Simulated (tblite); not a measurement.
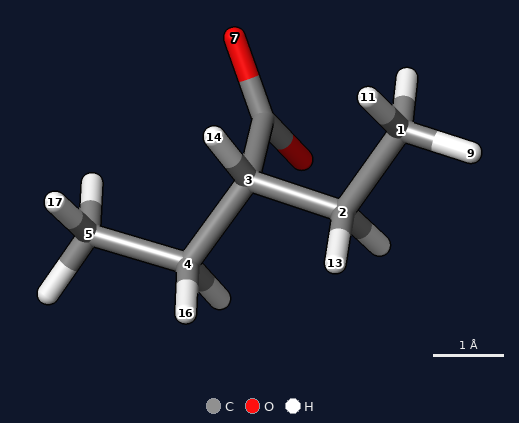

Fig. 1: The structure as given in the input (stick view, seen at a tilt; atoms are numbered from 1 in the order of the input). Bond lengths as drawn: C–C 1.52 to 1.60 Å, C–H 1.09 to 1.10 Å and C–O 1.24 Å.

Run report: C6H11O2 (charge −1), molecular dynamics (part 1 of 3)

The run: molecular dynamics of C6H11O2, charge −1. Method and program: GFN2-xTB Langevin dynamics, gas phase (tblite 0.8.0).

What the program printed
```
t/fs     T/K      E/eV
    0.0   243.7   -730.00085
   25.0   203.6   -729.64543
   50.0   212.9   -729.39331
   75.0   223.0   -729.46409
  100.0   210.2   -729.43214
  125.0   275.6   -729.37593
  150.0   311.5   -729.21501
  175.0   361.5   -729.29650
  200.0   371.5   -729.39441
  225.0   326.0   -729.25179
  250.0   350.5   -729.37937
  275.0   375.4   -729.18972
  300.0   323.6   -729.17817
  325.0   431.3   -729.41767
  350.0   339.4   -729.25756
  375.0   332.4   -729.47863
  400.0   332.4   -729.40189
  425.0   285.4   -729.11637
  450.0   424.1   -729.40127
  475.0   292.1   -729.06509
  500.0   410.1   -729.07756
  525.0   315.5   -729.14694
  550.0   343.9   -729.24445
  575.0   247.3   -729.07886
  600.0   412.9   -729.25728
  625.0   350.7   -729.22351
  650.0   271.7   -729.22218
  675.0   377.2   -729.31283
  700.0   367.5   -729.27683
  725.0   426.5   -729.09213
  750.0   299.2   -728.93361
  775.0   386.0   -729.23205
  800.0   405.5   -729.32284
  825.0   374.9   -729.18789
  850.0   229.2   -729.10135
  875.0   252.1   -729.31370
  900.0   243.5   -729.34773
  925.0   412.0   -729.56609
  950.0   299.8   -729.12266
  975.0   286.6   -729.10500
 1000.0   346.1   -729.53329
```

Trajectory as extended XYZ (Å, eV, eV/Å), 41 frames, from step=0 to step=40
```
19
Properties=species:S:1:pos:R:3:forces:R:3 step=0 time_fs=0.0 energy=-730.00085 temperature=243.7
C    -2.5268   -0.2477   -0.0220    0.0006   0.0003   0.0001
C    -1.1800   -0.7554    0.4776   -0.0004   0.0017   0.0006
C    -0.0198    0.0336   -0.1234   -0.0025   0.0040   0.0023
C     1.3175   -0.5906    0.2652   -0.0009   0.0011   0.0029
C     2.4827    0.0829   -0.4486    0.0030  -0.0006  -0.0024
C    -0.0702    1.5327    0.4328   -0.0050  -0.0046   0.0013
O    -0.2023    2.4174   -0.4234    0.0013  -0.0014   0.0047
O     0.0286    1.6416    1.6623    0.0003   0.0010  -0.0018
H    -3.3511   -0.7617    0.4758   -0.0032   0.0022  -0.0083
H    -2.6042    0.8180    0.1764    0.0009  -0.0014   0.0002
H    -2.6197   -0.4002   -1.0971    0.0002  -0.0008   0.0026
H    -1.1311   -0.6380    1.5636   -0.0023   0.0016  -0.0005
H    -1.0822   -1.8270    0.2468    0.0066   0.0030   0.0005
H    -0.1150    0.0694   -1.2155    0.0000  -0.0059   0.0026
H     1.4373   -0.4675    1.3450    0.0027   0.0021   0.0049
H     1.3225   -1.6685    0.0436   -0.0033  -0.0006  -0.0020
H     2.4119   -0.0682   -1.5254   -0.0015   0.0000  -0.0050
H     3.4392   -0.3132   -0.1036    0.0065  -0.0020  -0.0030
H     2.4530    1.1517   -0.2543   -0.0031   0.0002   0.0004
19
Properties=species:S:1:pos:R:3:forces:R:3 step=1 time_fs=25.0 energy=-729.64543 temperature=203.6
C    -2.5526   -0.1712    0.0111    0.2246   0.0980  -0.9066
C    -1.1923   -0.6971    0.4316   -0.1763  -0.8266  -0.1442
C    -0.0038    0.0271   -0.1337    0.3893   0.1039  -0.0894
C     1.3136   -0.5890    0.2996    0.2492   1.2004   2.0747
C     2.4349    0.0714   -0.4562    0.2738   1.3042   0.0977
C    -0.0484    1.5110    0.4441   -0.1341  -0.3947  -1.5600
O    -0.3127    2.3576   -0.4143   -0.0956   0.6514   0.0517
O     0.1839    1.6003    1.6325    0.1903   0.5049   1.5887
H    -3.3357   -0.7706    0.4160   -0.6132  -0.3531   0.8488
H    -2.6504    0.8618    0.3265   -0.1187   0.0215  -0.2660
H    -2.7187   -0.2973   -1.0780    0.4647   0.5584   0.3336
H    -1.0810   -0.6360    1.5111   -0.1766  -0.0366   0.2558
H    -1.1541   -1.7585    0.1409    0.0785  -0.1672   0.1088
H    -0.0019    0.1016   -1.2250   -0.3562  -0.1377  -0.0741
H     1.4860   -0.3405    1.4169   -0.4657  -0.2650  -1.3039
H     1.3716   -1.6580    0.2553   -0.1586  -0.8097  -0.4426
H     2.1668    0.2107   -1.4862   -0.0130  -0.3077  -0.6692
H     3.3431   -0.4843   -0.3685    0.6934  -0.3336  -0.0424
H     2.6314    1.1173   -0.1157   -0.2558  -0.8107   0.1386
19
Properties=species:S:1:pos:R:3:forces:R:3 step=2 time_fs=50.0 energy=-729.39331 temperature=212.9
C    -2.4970   -0.0799    0.0539   -0.5849  -0.8291  -1.0737
C    -1.2154   -0.8140    0.5048   -0.9212   1.2946  -1.6796
C    -0.0789   -0.0194   -0.1198    1.7901  -0.2065  -0.0051
C     1.3276   -0.6362    0.2464   -0.4801   1.9478   0.8560
C     2.4386    0.0675   -0.4885    0.1659   0.6583  -2.0806
C    -0.0513    1.5429    0.4065   -0.2092  -1.4795   0.2831
O    -0.4232    2.4474   -0.3215   -0.2076   0.2416  -0.9801
O     0.3182    1.5802    1.5690    0.4626   0.4886   1.3674
H    -3.4264   -0.5655    0.3529    0.0012   0.0085   0.8550
H    -2.4546    0.9472    0.3727   -0.1426   0.1545  -0.0065
H    -2.6491   -0.1269   -1.0605    0.8160   0.3530   0.7143
H    -1.1367   -0.8011    1.5580    0.0904   0.0214   1.1214
H    -1.2863   -1.8269    0.1369    0.2938  -0.5805  -0.0842
H    -0.1355   -0.0312   -1.2118   -0.2719  -0.0375  -0.1122
H     1.5588   -0.4652    1.3098   -0.5723  -0.1722  -0.0325
H     1.4165   -1.6703    0.0458   -0.3278  -1.2612  -0.3047
H     2.0712    0.2957   -1.5279    0.6086  -0.8873   0.3504
H     3.3723   -0.5292   -0.4912   -0.4685   0.3522  -0.1986
H     2.6698    1.0894   -0.2097   -0.0425  -0.0668   1.0099
19
Properties=species:S:1:pos:R:3:forces:R:3 step=3 time_fs=75.0 energy=-729.46409 temperature=223.0
C    -2.5199   -0.0721    0.1963    0.4098   0.4571   0.7087
C    -1.1724   -0.7611    0.4884   -1.1980   0.1259  -0.8448
C    -0.0814    0.0753   -0.1635    0.8926  -1.8222  -0.0454
C     1.2440   -0.6886    0.0846    0.1339   1.1028  -1.1529
C     2.4107    0.0768   -0.5323    0.3391   0.4413  -1.5734
C    -0.0242    1.4986    0.4690    0.0536  -0.4096  -0.3405
O    -0.4241    2.3414   -0.3259   -0.3628   1.5860  -0.4100
O     0.3974    1.6096    1.6177    0.1363   0.0388   0.5872
H    -3.4105   -0.5299    0.5985   -0.0442  -0.2867   0.7887
H    -2.3921    0.9522    0.5538   -0.3777  -0.1474   0.1671
H    -2.7577    0.0233   -0.8329    0.3605  -0.0787  -1.2483
H    -0.9987   -0.7902    1.5553   -0.0214  -0.0287   0.2841
H    -1.1942   -1.7946    0.0950    0.1096   0.1595   0.1012
H    -0.2577    0.1625   -1.2528   -0.0252   0.0689   0.3728
H     1.3956   -0.6505    1.1299    0.0922  -0.5398   1.1832
H     1.1760   -1.6927   -0.3444    0.1300  -0.0804   0.2891
H     2.1467    0.3174   -1.6028    0.7487  -1.1605   0.4171
H     3.4505   -0.3603   -0.3753   -1.4202   0.2702  -0.4764
H     2.4385    1.1055   -0.2229    0.0432   0.3036   1.1925
19
Properties=species:S:1:pos:R:3:forces:R:3 step=4 time_fs=100.0 energy=-729.43214 temperature=210.2
C    -2.5951   -0.0143    0.3110    0.3858   1.4693   1.7833
C    -1.2507   -0.7203    0.5061    0.1637  -0.3934  -0.0611
C    -0.0769    0.0131   -0.1686    0.4509  -0.6960   0.8960
C     1.2801   -0.7320   -0.0835    0.2062   0.7522  -1.0619
C     2.4475    0.1475   -0.5911   -0.1827   0.6085   1.5711
C    -0.0195    1.4718    0.4689    0.5749  -0.9218  -0.0082
O    -0.3873    2.3677   -0.2640   -0.6722   1.3413  -1.1466
O     0.4131    1.5467    1.6119    0.3190  -0.1313   1.1396
H    -3.3665   -0.4999    0.9054   -0.1962  -0.4053  -0.3230
H    -2.5035    0.9809    0.8124    0.0213  -0.4187  -0.5385
H    -2.9220    0.1870   -0.6959    0.1951  -0.3698  -0.2753
H    -1.0383   -0.8577    1.6048   -0.2138   0.2453  -1.0019
H    -1.3699   -1.7077    0.0490    0.2243  -0.3786   0.1089
H    -0.2423    0.0711   -1.2133   -0.6839   0.4749  -1.1993
H     1.5678   -0.8268    0.9486   -0.3529  -1.0650   0.4008
H     1.2739   -1.6411   -0.7759   -0.0977   0.5545   1.4389
H     2.4116    0.4091   -1.6026   -0.2123  -0.0044  -1.6569
H     3.3909   -0.3537   -0.3692    0.0301   0.0714  -0.0625
H     2.4269    1.1289   -0.0668    0.0407  -0.7331  -0.0034
19
Properties=species:S:1:pos:R:3:forces:R:3 step=5 time_fs=125.0 energy=-729.37593 temperature=275.6
C    -2.5479    0.0687    0.3772   -0.4039   1.1101  -0.6851
C    -1.2709   -0.7637    0.4418    0.5058   0.8395   0.5248
C    -0.1034   -0.0020   -0.2375   -0.6577  -0.0111   1.6256
C     1.1993   -0.7193   -0.1784    2.3481   0.5305  -0.3964
C     2.3894    0.2118   -0.6381   -0.8385   0.6363  -0.2368
C     0.0115    1.4618    0.5383    0.2856  -1.3643  -0.7372
O    -0.3019    2.3803   -0.1975   -0.3659   1.1936  -0.4247
O     0.4279    1.4406    1.6853    0.0947  -0.0583   0.7544
H    -3.2631   -0.4549    0.9864   -0.8512  -0.2221  -0.2082
H    -2.4655    1.0681    0.8356    0.4355  -0.3953  -0.1672
H    -2.9252    0.2966   -0.6952    0.6004  -0.8177   1.6413
H    -1.0254   -1.0006    1.5367   -0.1672   0.5038  -1.3492
H    -1.5248   -1.6986   -0.0341    0.2825  -0.6400  -0.3406
H    -0.3251    0.2256   -1.2478   -0.5638   0.2548  -1.0779
H     1.4122   -0.9437    0.8756   -0.0587  -0.4595  -0.3416
H     1.3302   -1.5840   -0.8842   -0.5996   0.0958   0.9191
H     2.4505    0.2978   -1.7303   -0.4777   0.1148   0.1125
H     3.3452   -0.1672   -0.3686    0.7281  -0.6530   0.5925
H     2.3334    1.2343   -0.2163   -0.2965  -0.6580  -0.2053
19
Properties=species:S:1:pos:R:3:forces:R:3 step=6 time_fs=150.0 energy=-729.21501 temperature=311.5
C    -2.5616    0.0795    0.4405   -0.2517  -0.7735  -0.9760
C    -1.2545   -0.7109    0.4459   -0.1556   0.4955  -1.4556
C    -0.1418    0.1308   -0.2599   -0.3085  -2.1982  -0.2392
C     1.0962   -0.7411   -0.2250    2.3440   0.9174  -0.0732
C     2.2515    0.2427   -0.6947   -0.0546  -0.8470  -0.3610
C     0.0913    1.4288    0.5287   -0.0446  -0.9225   0.8221
O    -0.2457    2.4164   -0.1084   -0.0971   1.8003   0.0145
O     0.5517    1.2589    1.6692   -0.0566   0.7797   0.2234
H    -3.3360   -0.4289    1.0482    0.0969   0.1601  -0.7692
H    -2.3830    1.0173    0.8795    0.2136   1.2095   0.5870
H    -2.8401    0.2993   -0.6479   -0.0643  -0.6128   1.5426
H    -0.8782   -0.9547    1.4396   -0.2387   0.2594   0.0349
H    -1.4341   -1.6579   -0.0977    0.2146   0.1037   0.1160
H    -0.2694    0.4420   -1.3238   -0.7105  -0.4840   0.6201
H     1.2906   -1.1695    0.7930   -0.0507   0.6483  -0.7632
H     1.0823   -1.5624   -0.9319   -0.2845  -0.3735  -0.1549
H     2.2740    0.3284   -1.8009   -0.5393   0.2022   0.5795
H     3.2909    0.0465   -0.4624    0.1583  -0.9066   0.4879
H     2.0629    1.1762   -0.2050   -0.1707   0.5419  -0.2357
19
Properties=species:S:1:pos:R:3:forces:R:3 step=7 time_fs=175.0 energy=-729.29650 temperature=361.5
C    -2.6236    0.0826    0.4599    0.2671  -0.8413   1.9723
C    -1.3150   -0.7114    0.4727    0.0515   0.0817  -1.3943
C    -0.2092    0.0322   -0.2996    0.6222   1.1569  -0.7133
C     1.1600   -0.7009   -0.3666   -0.3944  -0.5333   1.3043
C     2.2749    0.1821   -0.8562    1.6055   0.4554   0.4584
C     0.0731    1.4432    0.5392    0.6893  -1.8560   1.6130
O    -0.1156    2.5485    0.0984   -0.8958   1.3085  -2.1138
O     0.5243    1.2268    1.6697    0.1988  -0.7445   0.7636
H    -3.4015   -0.5033    0.9879    0.1531   0.1745  -0.3225
H    -2.4952    0.9946    1.0432    0.0791   0.0721  -0.3366
H    -2.9292    0.2862   -0.5175   -0.4787   0.4077  -1.3544
H    -0.9492   -0.7741    1.4567    0.4378   0.0454   1.4901
H    -1.5050   -1.7715    0.1807    0.1727   0.5041  -0.4775
H    -0.4569    0.3942   -1.3305   -0.3033  -0.6448   0.5491
H     1.4147   -1.0414    0.6777   -0.1857   0.6705  -0.5324
H     1.1924   -1.6378   -0.8946   -0.6736  -0.5563  -0.8511
H     2.2091    0.5853   -1.8866   -0.4248  -0.1953   0.7151
H     3.3046   -0.2972   -0.7921   -1.1384   0.1155  -0.0721
H     2.2884    0.9652   -0.0900    0.2177   0.3793  -0.6979
19
Properties=species:S:1:pos:R:3:forces:R:3 step=8 time_fs=200.0 energy=-729.39441 temperature=371.5
C    -2.6153    0.0344    0.4267   -0.6467  -0.6501   2.2201
C    -1.2554   -0.6397    0.4288   -1.4080  -1.4040  -1.4181
C    -0.2115    0.1584   -0.1979    1.4363   2.1674  -2.2733
C     1.0776   -0.6259   -0.4638   -1.4954  -1.8930  -0.4770
C     2.2635    0.0889   -0.9595    2.0647   0.9626  -0.5807
C     0.1330    1.4578    0.6718   -0.9019  -0.1385  -1.1888
O    -0.0880    2.5414    0.1064    0.3511  -0.2040   0.4742
O     0.4924    1.1561    1.7966    0.6499   0.4604   1.4658
H    -3.4163   -0.6805    0.8213    0.9488   0.8465  -0.0452
H    -2.5643    0.9427    1.0753   -0.2364  -0.7057  -0.6856
H    -2.9391    0.2527   -0.5475   -0.1337   0.6749  -1.2416
H    -0.9309   -0.8937    1.3871    0.2465  -0.4601   1.7403
H    -1.3354   -1.5666   -0.1890   -0.1856  -0.0729   0.4254
H    -0.5938    0.5458   -1.1840    0.3262  -0.2171   0.4342
H     1.2830   -1.2879    0.3862    0.3218   0.5798   0.3763
H     0.8956   -1.3846   -1.2615   -0.5369   0.0928  -0.0153
H     2.1043    0.7289   -1.8617   -0.2386  -0.4941   0.7672
H     3.0480   -0.6454   -1.2314   -0.2769   0.1302  -0.0934
H     2.7450    0.7001   -0.1993   -0.2851   0.3250   0.1157
19
Properties=species:S:1:pos:R:3:forces:R:3 step=9 time_fs=225.0 energy=-729.25179 temperature=326.0
C    -2.6106    0.0429    0.4328   -0.4995   0.1362  -2.1573
C    -1.2430   -0.6549    0.3979   -0.7733  -0.6236   0.3696
C    -0.2130    0.2338   -0.3025   -0.0173  -0.0716   0.0660
C     1.0108   -0.6780   -0.5781   -0.1662  -0.0952  -0.7796
C     2.3103   -0.0113   -1.0705   -1.5023   1.3902   0.9111
C     0.1418    1.4570    0.7472   -0.4276  -0.0826  -0.8965
O    -0.0751    2.5561    0.2361    0.0891   0.5312  -0.0730
O     0.4900    1.1887    1.8929    0.1734  -0.5798   0.0778
H    -3.5166   -0.4568    0.8100    0.8981  -0.0681   0.9265
H    -2.3487    0.9979    0.8711   -0.7765   0.0968   0.2108
H    -3.0000    0.2270   -0.6225    0.8852   0.1665   0.7136
H    -0.9441   -0.7163    1.4669    0.0851  -0.4413  -0.5702
H    -1.2917   -1.6854   -0.0780   -0.0219   0.8729   0.5443
H    -0.7268    0.7361   -1.1839    1.0477  -0.6596   0.6013
H     1.1772   -1.1525    0.3859    0.3881  -0.0157   0.1530
H     0.7929   -1.5274   -1.2785   -0.3125   0.5927   0.1834
H     2.1580    0.7186   -1.8746   -0.2108  -0.1083   0.3758
H     3.0545   -0.6598   -1.3696    1.1792  -1.9287  -0.9479
H     2.7538    0.4533   -0.2073   -0.0380   0.8881   0.2913
19
Properties=species:S:1:pos:R:3:forces:R:3 step=10 time_fs=250.0 energy=-729.37937 temperature=350.5
C    -2.6840    0.1273    0.2890    0.7041  -0.2270  -3.5729
C    -1.3285   -0.6057    0.3893   -0.1961   0.9520   0.6368
C    -0.1385    0.2090   -0.2094   -1.7092  -0.0255  -1.2801
C     1.0309   -0.7565   -0.5075    0.0778   0.6783  -1.2650
C     2.2567    0.0217   -1.0589   -0.2732  -0.0840   0.7537
C     0.1427    1.4596    0.7288    0.8444  -1.1034   0.4699
O    -0.0389    2.6109    0.3586   -0.4925   0.4201  -0.9007
O     0.5814    1.0783    1.8130    0.3847  -0.0301   1.3617
H    -3.4450   -0.4355    0.7265   -1.0829  -0.6640   1.2610
H    -2.6183    1.1388    0.6255   -0.0130   0.3468   0.2499
H    -3.0352    0.1325   -0.8389    0.7909   0.3714   1.6503
H    -1.2116   -0.7152    1.4987    0.4780  -0.4112  -0.9325
H    -1.4093   -1.5524   -0.1621    0.0639  -0.0615   0.4987
H    -0.5624    0.6258   -1.1767    0.6636  -0.3930   0.4765
H     1.3142   -1.3340    0.3801   -0.1784   0.1508  -0.2737
H     0.7140   -1.4309   -1.3624    0.1168   0.2139   1.0209
H     1.9351    0.7193   -1.8453    0.2583  -0.2794   0.3773
H     3.0404   -0.6427   -1.4128   -0.1286  -0.2534  -0.4013
H     2.7275    0.5494   -0.2285   -0.3086   0.3993  -0.1306
19
Properties=species:S:1:pos:R:3:forces:R:3 step=11 time_fs=275.0 energy=-729.18972 temperature=375.4
C    -2.7153    0.2822    0.1125   -0.9017  -1.3871  -3.0475
C    -1.4461   -0.4911    0.3161    0.8168   1.4512   2.1555
C    -0.1934    0.1981   -0.2537   -1.6177   0.5805   1.4955
C     0.9622   -0.6604   -0.3586    2.0539  -1.6923  -0.3829
C     2.1301    0.0728   -1.0501    1.1106  -1.7214   0.0177
C     0.3059    1.3516    0.7980   -1.3776  -1.1084  -0.4404
O    -0.0233    2.4406    0.3672    0.2630   2.0258   0.1858
O     0.7910    0.9678    1.8606    0.2269   0.1003  -0.0780
H    -3.4866   -0.2874    0.5890   -0.7397   0.1116   0.6991
H    -2.7258    1.3108    0.3582    0.2685   0.6597   0.3269
H    -2.9810    0.1465   -0.9985    0.2097   0.7351   1.0502
H    -1.3830   -0.4986    1.4405    0.5881  -0.5410  -0.7173
H    -1.5935   -1.4753   -0.0565    0.1006  -1.0313  -0.2968
H    -0.5231    0.6723   -1.1673    0.3209   0.2748  -0.4748
H     1.2671   -0.9607    0.7025   -0.2972   0.0630  -1.3867
H     0.7853   -1.5576   -1.0278    0.0050   0.2282   0.8448
H     1.7836    0.5684   -1.9389   -0.1087   0.0638  -0.3911
H     2.8791   -0.7519   -1.3349   -0.6676   1.2638   0.1575
H     2.6615    0.8053   -0.4517   -0.2537  -0.0763   0.2823
19
Properties=species:S:1:pos:R:3:forces:R:3 step=12 time_fs=300.0 energy=-729.17817 temperature=323.6
C    -2.7318    0.4269   -0.0952    0.6435   0.8834   0.1680
C    -1.5535   -0.5020    0.2836    0.1950   1.6065   1.4357
C    -0.1934    0.1624   -0.1360   -1.4241  -1.0927   0.3303
C     1.0119   -0.7510   -0.3427    0.7212   1.0260   0.5199
C     2.1132    0.0364   -1.0815    1.0494  -0.0924   1.0670
C     0.2026    1.3072    0.8636    0.9178   0.5283  -1.0790
O     0.0338    2.4817    0.5081   -0.8468   0.0834  -0.2078
O     0.8791    0.9215    1.8019    0.5244  -0.5212   1.9783
H    -3.6976    0.3383    0.4253    0.6650  -0.2835   0.2609
H    -2.4241    1.4967   -0.0956   -0.0027  -0.6637   0.6810
H    -2.9187    0.2677   -1.1080   -0.6241  -0.4698  -1.9413
H    -1.5859   -0.5254    1.3718    0.2985  -0.3915   0.3341
H    -1.6867   -1.5001   -0.0781   -0.0583  -0.5658  -0.4725
H    -0.4444    0.6153   -1.0403   -0.1358   0.9883  -1.9448
H     1.4559   -0.8434    0.6612   -0.3490  -0.7919  -0.1461
H     0.8111   -1.6874   -0.8424   -0.2583  -0.3488   0.0321
H     1.8057    0.5090   -1.9906   -0.2954  -0.1215  -0.6884
H     3.0478   -0.6154   -1.2739   -1.3248   1.0592   0.3644
H     2.3359    0.8888   -0.3849    0.3047  -0.8324  -0.6919
19
Properties=species:S:1:pos:R:3:forces:R:3 step=13 time_fs=325.0 energy=-729.41767 temperature=431.3
C    -2.6354    0.4875   -0.1225   -0.2664   1.3207   1.0128
C    -1.4729   -0.4308    0.1663   -0.4581  -0.4279   1.2663
C    -0.1509    0.2386   -0.1861   -0.1311  -1.6824  -0.3443
C     0.9283   -0.8433   -0.3553    0.4672   0.4975  -0.5450
C     2.0706   -0.0852   -1.0291   -0.2833  -0.2663  -1.5384
C     0.3057    1.3468    0.8308   -0.6028  -1.2465   1.7448
O    -0.0557    2.4923    0.6160   -0.2108   1.3501  -0.8945
O     0.8255    0.9171    1.8764    0.4203  -0.1301  -0.2161
H    -3.6194    0.3327    0.3785    0.8528  -0.3915  -0.0900
H    -2.3163    1.5224    0.1337   -0.1500  -0.5910   0.0860
H    -2.7993    0.5023   -1.1532   -0.4872  -0.0078  -1.7806
H    -1.4790   -0.6170    1.2292    0.1655  -0.1240   0.7212
H    -1.5875   -1.4446   -0.2763    0.0280   0.5573  -0.3041
H    -0.3225    0.6657   -1.1520    0.1189   0.6434  -0.8545
H     1.3105   -1.2375    0.5846   -0.4084   0.0447   0.1884
H     0.5922   -1.6860   -1.0135    0.1340   0.4845   0.5163
H     1.7369    0.1463   -2.0657    0.2894  -0.2639   0.2393
H     2.9893   -0.6947   -1.1238   -0.2288   0.6933   0.3904
H     2.1364    0.9093   -0.5912    0.7508  -0.4603   0.4022
```

Cost: the tblite run behind this (19 atoms in its input) needed 46 s of wall time on one thread (processor not recorded).
